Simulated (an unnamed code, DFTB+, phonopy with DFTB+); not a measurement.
**SiTe (F-43m): a ladder of cost for phonons**

Aim: how near do cheap force models come to DFT for the phonons of SiTe (F-43m)?

Main program and level: unnamed code; DFT LDA, scalar-relativistic, plane waves, PAW (first level).

The structure was built from a prototype and need not be the compound's stable phase.

## (1) The starting structure

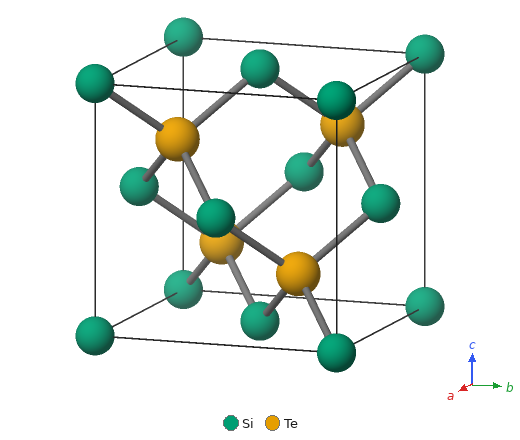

The cell as given, slightly off an axis (silicon teal, tellurium orange). This picture shows the conventional cell, with its axes. Bonds to atoms that aren't drawn are left out. Some periodic images of atoms are drawn too.

As a file:

```cif
data_structure
_symmetry_space_group_name_H-M 'F-43m'
_symmetry_Int_Tables_number 216
_cell_length_a 6.6936
_cell_length_b 6.6936
_cell_length_c 6.6936
_cell_angle_alpha 90.000
_cell_angle_beta 90.000
_cell_angle_gamma 90.000
_cell_volume 299.90
loop_
_atom_site_label
_atom_site_type_symbol
_atom_site_symmetry_multiplicity
_atom_site_Wyckoff_symbol
_atom_site_fract_x
_atom_site_fract_y
_atom_site_fract_z
_atom_site_occupancy
Si1 Si 4 a 0.00000 0.00000 0.00000 1
Te1 Te 4 c 0.75000 0.25000 0.75000 1
```

## (2) A first look

A cheap run with smearing and empty bands tells whether the crystal has a gap, which sets the smearing width and the k meshes later on.

The input, input.yaml:

```yaml
crystal:
  lattice:
    - [-3.34681, 0.0, 3.34681]
    - [0.0, 3.34681, 3.34681]
    - [-3.34681, 3.34681, 0.0]
  atoms:
    - { symbol: Si, position: [0.0, 0.0, 0.0] }
    - { symbol: Te, position: [0.75, 0.75, 0.75] }
kpoints:
  mp_grid: { grid: [6, 6, 6] }
hamiltonian:
  xc: lda
scf:
  occupations: { method: gaussian, width: 0.1 }
output:
  forces: true
  stress: true
  eigenvalues: true
```

Launch:

```console
> dft run input.yaml --threads 2 --pin off --max-ram 5120MiB --backend cpu --events-out ev --progress --plain --runs-dir out
```

Numbers of over 12 decimals in the logs are rounded to 6 here.

Log:

```text
Engine: dft, x86_64-unknown-linux-gnu
Pseudopotentials: kind: paw
Pseudopotential: Si, paw, valence charge 4, recommended cutoff 420 eV (normal), Si.paw
Pseudopotential: Te, paw, valence charge 16, recommended cutoff 420 eV (normal), Te.paw
Functional definition: SPW92
  exchange = slater_x
  correlation = pw_c
Crystal: 2 atoms, lattice volume = 74.976 Å³
Basis set: ecut = 420 eV, 1459 PW (Γ)
Bands: 14, of which v1, the nominal top of the filled ones, is band 10 counted from 1 (9 counted from 0)
Symmetry: 24 space group operations
Space group: F-43m (ITA 216), of the structure as read, at distance tolerance 4.2e-5 Å
k-points: 16 of 216 (time reversal used)
Non-local potential: Si, projectors of the file, l = 0: 2, l = 1: 2, l = 2: 2
Non-local potential: Te, projectors of the file, l = 0: 2, l = 1: 2, l = 2: 2, l = 3: 2
[...]
E_ewald      = -1451.803183
  E_core_change = 0.762992  (= ΣΔE_core)
  E_smearing   = -0.004768  (= −TS)
  E_closure    = 0.000000  (closes the sum)
  Σ components = -7434.500686   (vs F -7434.500686, Δ=0.00e0)
--- Forces (eV/Å), atoms counted from 1 ---
  atom   1  Si    -0.00000000    -0.00000000    -0.00000000
  atom   2  Te     0.00000000     0.00000000     0.00000000
  max |Σ_I F_I| component: 5.74e-16 eV/Å
--- Stress (GPa, compression-positive) ---
       -3.317193      -0.000000       0.000000
       -0.000000      -3.317193       0.000000
        0.000000       0.000000      -3.317193
  P = ⅓ Tr σ = -3.3172 GPa (-33.172 kbar)
--- Band table (eV; the first three rows and the last of 16) ---
  k-point 0: bands = [... 6 lower, -0.2332, 2.3621, 2.3621, 2.3621, 5.2074, 5.2074, 5.2074, 8.7498]
  k-point 1: bands = [... 6 lower, -1.0462, 2.1637, 2.1637, 2.5824, 5.5286, 5.5286, 5.6254, 9.5702]
  k-point 2: bands = [... 6 lower, -2.2607, 1.8566, 1.8566, 2.4530, 5.9792, 5.9792, 7.1401, 10.1884]
  k-point 15: bands = [... 6 lower, -3.1887, 0.6486, 0.7697, 4.5401, 5.2049, 7.4468, 7.6569, 10.3188]
[key lines of the parts left out:]
SCF converged after 7 iterations
Free energy (F): -7434.500686 eV
Fermi energy:    4.532348 eV
```

Run time: 2.2 s. Hardware: 2 threads of Intel Xeon Platinum 8488C (Sapphire Rapids), shared host; peak memory 0.36 GiB.

Worked out from the results:

| Item | Value |
| --- | --- |
| pressure | -3.317 GPa |
| volume per atom | 37.49 Å³ |
| gap on the k-mesh | 0 eV |

No gap opens on this mesh, so smearing is kept; the start stands at -3.3 GPa.

## (3) Relaxing the cell and atoms

Harmonic phonons need atoms free of forces, and the cell at zero pressure is wanted, so the reference level first brings cell and atoms to rest.

Changes to input.yaml since step 2:

```diff
@@ -9,3 +9,3 @@
 kpoints:
-  mp_grid: { grid: [6, 6, 6] }
+  mp_grid: { grid: [10, 10, 10] }
 hamiltonian:
@@ -18 +18,6 @@
   eigenvalues: true
+relax:
+  adjacent_minimum: "off"
+  f_tol: 0.005
+  max_steps: 80
+  cell: { stress_tol: 0.05 }
```

Log:

```text
[...]
Crystal: 2 atoms, lattice volume = 74.976 Å³
Basis set: ecut = 420 eV, 1459 PW (Γ)
Bands: 14, of which v1, the nominal top of the filled ones, is band 10 counted from 1 (9 counted from 0)
Symmetry: 24 space group operations
[...]
k-points: 47 of 1000 (time reversal used)
[...]
SCF iter   1: F=—  HF=-7434.527128 eV  |F-HF|=—  |Δ(HF+E_count)|=         —  Δρ=6.92e-3  dr2=7.37e-2  ethr=1.77e-3  ⟨swp⟩=6.3  Hψ=4183  notcnv=0
[...]
SCF iter   7: F=-7434.506949 eV  HF=-7434.506949 eV  |F-HF|=1.10e-8  |Δ(HF+E_count)|=   4.75e-7  Δρ=3.51e-6  dr2=1.50e-8  ethr=5.00e-10  ⟨swp⟩=6.2  Hψ=3041  notcnv=0
SCF 1 converged in 7 iterations: F = -7434.506949 eV  dr2 = 1.50e-8
[...]
relax step   1: F+E_penalty+E_count = -7434.50694877 eV  Δ(F+E_penalty+E_count) = +0.000e0 eV  max|allowed force component| = 2.359e-16 eV/Å  Δτ_max = 0.0000 Å  P = -3.500 GPa  Ω = 74.976 Å³  (7 SCF iters, dr2 threshold 1.00e-7 eV, accepted)
[...]
relax step   2: F+E_penalty+E_count = -7434.63100486 eV  Δ(F+E_penalty+E_count) = -1.241e-1 eV  max|allowed force component| = 2.486e-16 eV/Å  Δτ_max = 0.0000 Å  P = -0.380 GPa  Ω = 65.760 Å³  energy of the carried Pulay correction = +1.407e-3 eV  (6 SCF iters, dr2 threshold 2.00e-7 eV, accepted)
[...]
relax step   4: F+E_penalty+E_count = -7434.63203823 eV  Δ(F+E_penalty+E_count) = -3.530e-5 eV  max|allowed force component| = 4.857e-16 eV/Å  Δτ_max = 0.0000 Å  P = -0.001 GPa  Ω = 65.002 Å³  energy of the carried Pulay correction = +1.531e-3 eV  (4 SCF iters, dr2 threshold 2.91e-8 eV, accepted)
[...]
relax step   5: F+E_penalty+E_count = -7434.63086200 eV  Δ(F+E_penalty+E_count) = +1.176e-3 eV  max|allowed force component| = 4.834e-16 eV/Å  Δτ_max = 0.0000 Å  P = -0.014 GPa  Ω = 65.002 Å³  stress off target by 1.40e-2 GPa  SCF on the basis re-selected at this cell (its energy is not comparable with the rows above)  (6 SCF iters)
basis re-selected at this cell: Δ(F+E_penalty+E_count) = +1.176e-3 eV, ΔP = -0.013 GPa vs the last step (what re-selecting the basis moved, of the pressure what is left beyond the Pulay correction that the steps carried, after the strain that the cell walked since its last selection, with what the two solves' SCF thresholds leave and, on support functions, any second-order correction that the steps lacked; it is no m [...]
SCF converged after 6 iterations
Free energy (F): -7434.630862 eV
[...]
Internal energy: -7434.627167 eV  (E = F + TS)
E sigma→0 (E₀):  -7434.629015 eV
Entropy (-TS):   -0.003695 eV (-1.847 meV/atom)
Fermi energy:    6.059912 eV
[...]
--- Stress (GPa, compression-positive) ---
       -0.014037       0.000000       0.000000
        0.000000      -0.014037      -0.000000
        0.000000      -0.000000      -0.014037
  P = ⅓ Tr σ = -0.0140 GPa (-0.140 kbar)
--- Band table (eV; the first three rows and the last of 47) ---
  k-point 0: bands = [... 6 lower, 1.8812, 3.5378, 3.5378, 3.5378, 6.6067, 6.6067, 6.6067, 10.3452]
  k-point 1: bands = [... 6 lower, 1.2576, 3.4407, 3.4407, 3.8846, 6.7618, 6.7618, 6.7746, 10.7335]
  k-point 2: bands = [... 6 lower, 0.1948, 3.2231, 3.2231, 4.0940, 7.1046, 7.1046, 7.4805, 11.5118]
  k-point 46: bands = [... 6 lower, -2.1894, 1.4181, 1.5939, 6.4994, 7.0632, 8.7298, 9.0116, 12.2305]
--- Relaxed structure (4 steps of the walk, 4 accepted, 1 SCFs on fresh bases) ---
  F+E_penalty+E_count = -7434.63086200 eV   max|allowed force component| = 4.834e-16 eV/Å   (the final SCF, on the basis selected at the relaxed cell)
  cell:  # Å, volume = 65.0024 Å³
    - [-3.191291, 0, 3.191291]
    - [0, 3.191291, 3.191291]
    - [-3.191291, 3.191291, 0]
  atoms:
    - { symbol: Si, position: [0, 0, 0] }
    - { symbol: Te, position: [0.75, 0.75, 0.75] }
```

Run time: 17 s. Hardware: 2 threads; peak memory 0.45 GiB.

The steps of the relaxation:

```tsv
step	energy less that of the first step (eV)	largest force component (eV/Å)	pressure (GPa)	volume (Å³)
1	0.0000	0.0000	-3.50	74.98
2	-0.1241	0.0000	-0.38	65.76
3	-0.1251	0.0000	0.11	64.79
4	-0.1251	0.0000	0.00	65.00
5*	-0.1239	0.0000	-0.01	65.00
```

Relaxation steps marked * repeat the geometry before them on a plane-wave basis chosen anew for their cell, so energy and pressure can jump there.

Forces are held to the 24 operations that the run works with; a distortion that breaks them can't arise in this run.

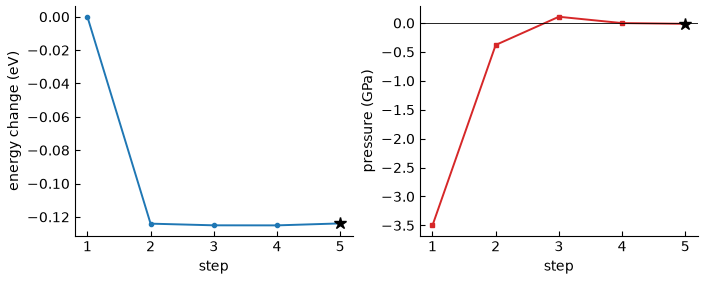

Energy and pressure along the relaxation. Stars mark steps on a basis chosen anew.

```tsv
conventional cell, symmetrised	before	after	change
a (Å)	6.694	6.383	-4.6 %
b (Å)	6.694	6.383	-4.6 %
c (Å)	6.694	6.383	-4.6 %
volume (Å³/atom)	37.49	32.50	-13.3 %
```

The relaxed structure:

```xyz
2
Lattice="-3.1913 0.0000 3.1913 0.0000 3.1913 3.1913 -3.1913 3.1913 0.0000" Properties=species:S:1:pos:R:3 pbc="T T T"
Si    0.0000    0.0000    0.0000
Te   -4.7869    4.7869    4.7869
```

Numbers from this step:

```yaml
pressure: -0.01404 GPa
volume_per_atom: 32.50 Å³
```

## (4) Relaxing the cell and atoms

The search is taken up again from its last cell.

Changes to input.yaml since step 3:

```diff
@@ -2,5 +2,5 @@
   lattice:
-    - [-3.34681, 0.0, 3.34681]
-    - [0.0, 3.34681, 3.34681]
-    - [-3.34681, 3.34681, 0.0]
+    - [-3.1912909468, 0.0, 3.1912909468]
+    - [0.0, 3.1912909468, 3.1912909468]
+    - [-3.1912909468, 3.1912909468, 0.0]
   atoms:
```

Log:

```text
[...]
Crystal: 2 atoms, lattice volume = 65.002 Å³
Basis set: ecut = 420 eV, 1243 PW (Γ)
Bands: 14, of which v1, the nominal top of the filled ones, is band 10 counted from 1 (9 counted from 0)
Symmetry: 24 space group operations
[...]
k-points: 47 of 1000 (time reversal used)
[...]
SCF iter   1: F=—  HF=-7434.643157 eV  |F-HF|=—  |Δ(HF+E_count)|=         —  Δρ=6.28e-3  dr2=3.85e-2  ethr=1.77e-3  ⟨swp⟩=6.0  Hψ=4154  notcnv=0
[...]
SCF iter   7: F=-7434.630862 eV  HF=-7434.630862 eV  |F-HF|=7.77e-9  |Δ(HF+E_count)|=   5.58e-8  Δρ=3.52e-6  dr2=9.62e-9  ethr=5.00e-10  ⟨swp⟩=6.1  Hψ=3339  notcnv=0
SCF 1 converged in 7 iterations: F = -7434.630862 eV  dr2 = 9.62e-9
[...]
relax step   1: F+E_penalty+E_count = -7434.63086200 eV  Δ(F+E_penalty+E_count) = +0.000e0 eV  max|allowed force component| = 2.359e-16 eV/Å  Δτ_max = 0.0000 Å  P = -0.014 GPa  Ω = 65.002 Å³  (7 SCF iters, dr2 threshold 1.00e-7 eV, accepted)
[...]
SCF 2 converged in 5 iterations: F = -7434.630862 eV  dr2 = 8.21e-12
relax step   2: F+E_penalty+E_count = -7434.63086200 eV  Δ(F+E_penalty+E_count) = -1.253e-9 eV  max|allowed force component| = 2.764e-16 eV/Å  Δτ_max = 0.0000 Å  P = -0.014 GPa  Ω = 65.002 Å³  stress off target by 1.40e-2 GPa  SCF on the basis re-selected at this cell (its energy is not comparable with the rows above)  (5 SCF iters)
basis re-selected at this cell: Δ(F+E_penalty+E_count) = -1.253e-9 eV, ΔP = -0.000 GPa vs the last step (what re-selecting the basis moved, of the pressure what is left beyond the Pulay correction that the steps carried, after the strain that the cell walked since its last selection, with what the two solves' SCF thresholds leave and, on support functions, any second-order correction that the steps lacked; it is no m [...]
SCF converged after 5 iterations
Free energy (F): -7434.630862 eV
[...]
Internal energy: -7434.627167 eV  (E = F + TS)
E sigma→0 (E₀):  -7434.629015 eV
Entropy (-TS):   -0.003695 eV (-1.847 meV/atom)
Fermi energy:    6.059911 eV
[...]
--- Stress (GPa, compression-positive) ---
       -0.014039      -0.000000       0.000000
        0.000000      -0.014039       0.000000
        0.000000       0.000000      -0.014039
  P = ⅓ Tr σ = -0.0140 GPa (-0.140 kbar)
--- Band table (eV; the first three rows and the last of 47) ---
  k-point 0: bands = [... 6 lower, 1.8812, 3.5378, 3.5378, 3.5378, 6.6067, 6.6067, 6.6067, 10.3452]
  k-point 1: bands = [... 6 lower, 1.2576, 3.4407, 3.4407, 3.8846, 6.7618, 6.7618, 6.7746, 10.7335]
  k-point 2: bands = [... 6 lower, 0.1948, 3.2231, 3.2231, 4.0940, 7.1046, 7.1046, 7.4805, 11.5118]
  k-point 46: bands = [... 6 lower, -2.1894, 1.4181, 1.5939, 6.4994, 7.0632, 8.7298, 9.0116, 12.2305]
--- Relaxed structure (1 steps of the walk, 1 accepted, 1 SCFs on fresh bases) ---
[...]
cell:  # Å, volume = 65.0024 Å³
    - [-3.1912909468, 0.0, 3.1912909468]
    - [0.0, 3.1912909468, 3.1912909468]
    - [-3.1912909468, 3.1912909468, 0.0]
  atoms:
    - { symbol: Si, position: [0.0, 0.0, 0.0] }
    - { symbol: Te, position: [0.750000, 0.750000, 0.750000] }
```

The job ended after 4.7 s (2 threads; peak memory 0.44 GiB).

Little changed from the start: no atom moved by 0.005 Å and no cell edge by 0.1 %.

## (5) Tight relaxation

Linear response wants forces and stress near zero, so the relaxation is tightened. Mesh or smearing change with it, which can move the cell a little.

input.yaml, the sections that differ from step 4:

```yaml
kpoints:
  mp_grid: { grid: [12, 12, 12] }
scf:
  occupations: { method: methfessel_paxton, width: 0.15 }
relax:
  adjacent_minimum: "off"
  f_tol: 0.001
  max_steps: 60
  cell: { stress_tol: 0.01 }
# crystal, hamiltonian, output: as in step 4
```

Log:

```text
[...]
Crystal: 2 atoms, lattice volume = 65.002 Å³
Basis set: ecut = 420 eV, 1243 PW (Γ)
Bands: 14, of which v1, the nominal top of the filled ones, is band 10 counted from 1 (9 counted from 0)
Symmetry: 24 space group operations
[...]
k-points: 72 of 1728 (time reversal used)
[...]
SCF iter   1: F=—  HF=-7434.637268 eV  |F-HF|=—  |Δ(HF+E_count)|=         —  Δρ=6.30e-3  dr2=3.83e-2  ethr=1.77e-3  ⟨swp⟩=5.8  Hψ=6235  notcnv=0
[...]
SCF iter   6: F=-7434.625426 eV  HF=-7434.625426 eV  |F-HF|=1.79e-9  |Δ(HF+E_count)|=   5.75e-8  S|Δr|=    0.00e0  Δρ=2.97e-6  dr2=1.22e-8  ethr=5.00e-10  ⟨swp⟩=6.5  Hψ=4965  notcnv=0
SCF 1 converged in 6 iterations: F = -7434.625426 eV  dr2 = 1.22e-8
[...]
relax step   1: F+E_penalty+E_count = -7434.62542554 eV  Δ(F+E_penalty+E_count) = +0.000e0 eV  max|allowed force component| = 2.498e-16 eV/Å  Δτ_max = 0.0000 Å  P = +0.010 GPa  Ω = 65.002 Å³  (6 SCF iters, dr2 threshold 1.00e-7 eV, accepted)
[...]
SCF 2 converged in 5 iterations: F = -7434.625426 eV  dr2 = 1.43e-13
relax step   2: F+E_penalty+E_count = -7434.62542554 eV  Δ(F+E_penalty+E_count) = -1.500e-9 eV  max|allowed force component| = 3.146e-16 eV/Å  Δτ_max = 0.0000 Å  P = +0.010 GPa  Ω = 65.002 Å³  stress off target by 9.78e-3 GPa  SCF on the basis re-selected at this cell (its energy is not comparable with the rows above)  (5 SCF iters)
[...]
SCF converged after 5 iterations
Stability not checked: this state was not tested for a lower state beside it, because cold or Methfessel-Paxton smearing, or corrected tetrahedra, fill the levels in a way that the test cannot read (fill_not_monotonic; see scf.lower_state_search)
Free energy (F): -7434.625426 eV
[...]
Internal energy: -7434.624000 eV  (E = F + TS)
E sigma→0 (E₀):  -7434.625069 eV
Entropy (-TS):   -0.001426 eV (-0.713 meV/atom)
Fermi energy:    6.090774 eV
[...]
--- Stress (GPa, compression-positive) ---
        0.009778      -0.000000       0.000000
       -0.000000       0.009778       0.000000
        0.000000       0.000000       0.009778
  P = ⅓ Tr σ = 0.0098 GPa (0.098 kbar)
--- Band table (eV; the first three rows and the last of 72) ---
  k-point 0: bands = [... 6 lower, 1.8837, 3.5367, 3.5367, 3.5367, 6.6085, 6.6085, 6.6085, 10.3448]
  k-point 1: bands = [... 6 lower, 1.4197, 3.4677, 3.4677, 3.8112, 6.7181, 6.7187, 6.7187, 10.6215]
  k-point 2: bands = [... 6 lower, 0.5560, 3.3002, 3.3002, 4.0721, 6.9858, 6.9858, 7.1791, 11.2657]
  k-point 71: bands = [... 6 lower, -2.1797, 1.3774, 1.5689, 6.7355, 7.4635, 8.2858, 8.7389, 12.2151]
--- Relaxed structure (1 steps of the walk, 1 accepted, 1 SCFs on fresh bases) ---
[...]
cell:  # Å, volume = 65.0024 Å³
    - [-3.1912909468, 0.0, 3.1912909468]
    - [0.0, 3.1912909468, 3.1912909468]
    - [-3.1912909468, 3.1912909468, 0.0]
  atoms:
    - { symbol: Si, position: [0.0, 0.0, 0.0] }
    - { symbol: Te, position: [0.750000, 0.750000, 0.750000] }
```

Run time: 8.4 s. Hardware: 2 threads; peak memory 0.47 GiB.

Little changed from the start: no atom moved by 0.005 Å and no cell edge by 0.1 %.

Numbers from this step:

```yaml
pressure: 0.009778 GPa
```

The pressure is down to 0.010 GPa, small enough for phonons.

(Part 1 of 3 ends here.)

[Host names and launcher messages were left out of these logs when they were recorded.]

[Logs are printed without paths, hosts, clocks, repeated set-up lines and the standing remarks that a program may print on its own settings, such as how far it seeks lower states.]

[Hosts, paths, dates, database ids (printed as entryN), source tags and the programs' standing remarks are cut or masked in the printed files.]
